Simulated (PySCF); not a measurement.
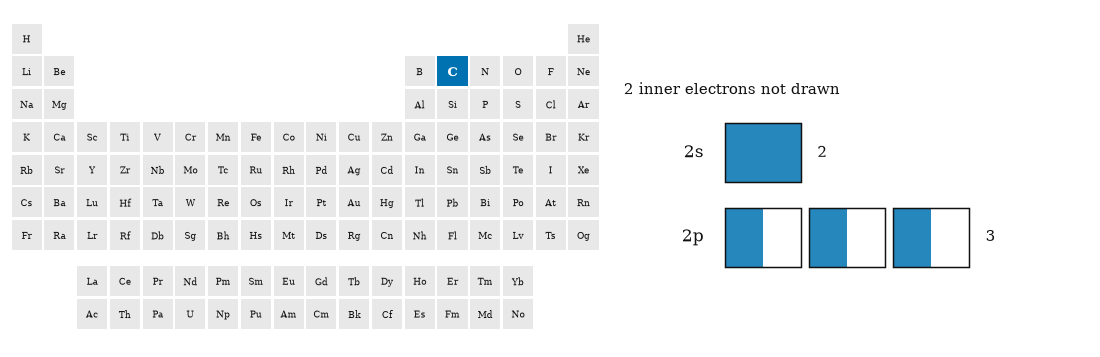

Left, the place of carbon in the periodic table; right, the outer shells of the nominal configuration: a box for each of the 2l + 1 orbitals, shaded by the share of the shell that is filled, with the electron count at the right.

Run report: C⁻, atomic calculation

System: C⁻, configuration 1s2 2s2 2p3, multiplicity 4.
Method: unrestricted r2SCAN, x2c-QZVPPall plus 1 even-tempered diffuse shell per l, spin-free X2C-1e, Gaussian nucleus (PySCF).

The input:
```python
from pyscf import gto, scf, dft, mp, cc
import basis_set_exchange as bse
mol = gto.M(atom="C 0 0 0", charge=-1, spin=3, symmetry="D2h",
            basis=gto.basis.parse(bse.get_basis("x2c-QZVPPall", elements=["C"], fmt="nwchem", header=False, augment_diffuse=1)),
            nucmod="G")
mf = dft.UKS(mol, xc="R2SCAN").sfx2c1e()
mf.irrep_nelec = {'Ag': (2, 2), 'B1u': (1, 0), 'B2u': (1, 0), 'B3u': (1, 0)}
mf.kernel()
```

The script is an equivalent of what the driver set up; the driver started from orbitals of its own, so the log can be shorter than this script's would be, and it computed the properties (radii, ⟨L²⟩, response) afterwards. It held the occupations shell by shell, which the script's counts by irreducible representation don't always enforce.

Hardware: 1 thread of Arm Neoverse V2, 23 GiB of memory available, shared host.

Launched within a batch (the task file carries these settings):
```bash
OMP_NUM_THREADS=1 python <driver script> TASK.json OUT
```

The program's output (extracts):
```
damping factor = 0
level_shift factor = 0
DIIS = <class 'pyscf.scf.diis.CDIIS'>
diis_start_cycle = 1
diis_space = 10
diis_damp = 0
SCF conv_tol = 1e-09
SCF conv_tol_grad = None
number electrons alpha = 5  beta = 2
XC functionals = R2SCAN
    J. W. Furness, A. D. Kaplan, J. Ning, J. P. Perdew, and J. Sun.,  J. Phys. Chem. Lett. 11, 8208-8215 (2020)
    J. W. Furness, A. D. Kaplan, J. Ning, J. P. Perdew, and J. Sun.,  J. Phys. Chem. Lett. 11, 9248-9248 (2020)
    J. W. Furness, A. D. Kaplan, J. Ning, J. P. Perdew, and J. Sun.,  J. Phys. Chem. Lett. 11, 8208-8215 (2020)
    J. W. Furness, A. D. Kaplan, J. Ning, J. P. Perdew, and J. Sun.,  J. Phys. Chem. Lett. 11, 9248-9248 (2020)
cycle= 1 E= -37.9042036533977  delta_E= -0.00357  |g|= 0.0211  |ddm|= 0.169
cycle= 2 E= -37.9034911140722  delta_E= 0.000713  |g|= 0.0356  |ddm|= 0.064
cycle= 3 E= -37.9045664057489  delta_E= -0.00108  |g|= 0.00144  |ddm|= 0.0449
cycle= 4 E= -37.9045682589696  delta_E= -1.85e-06  |g|= 0.000341  |ddm|= 0.00238
cycle= 5 E= -37.9045683917952  delta_E= -1.33e-07  |g|= 3.77e-05  |ddm|= 0.000738
cycle= 6 E= -37.9045683958742  delta_E= -4.08e-09  |g|= 8.41e-06  |ddm|= 0.00024
cycle= 7 E= -37.9045683959704  delta_E= -9.63e-11  |g|= 3.72e-07  |ddm|= 3.49e-05
converged SCF energy = -37.9045683959704  <S^2> = 3.7547306  2S+1 = 4.0023646
```

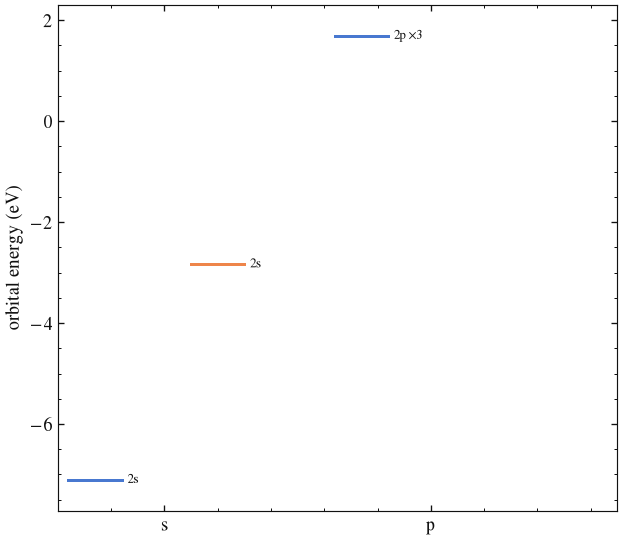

Orbital energies of the mean field, from the top down to −7.10 eV, by angular momentum, α spin at the left of each column and β at the right; ×n counts the orbitals under one label. The highest filled orbital is 2p α at 1.69 eV, the lowest empty one p α at 4.76 eV. A filled level above zero isn't a property of the atom (see the remarks).

Summary:

| quantity | value |
| --- | --- |
| outcome | converged; a filled orbital lies above zero |
| total energy | −37.904568 hartree |
| ⟨S²⟩ | 3.755 |
| SCF iterations | 7 |
| wall time | 0.99 s |

Notes:

The highest filled orbital (2p, 1.69 eV) lies above zero. That is common for anions, where the functional's self-interaction leaves the outer electrons unbound; only the finite basis holds them, so such levels depend on it.
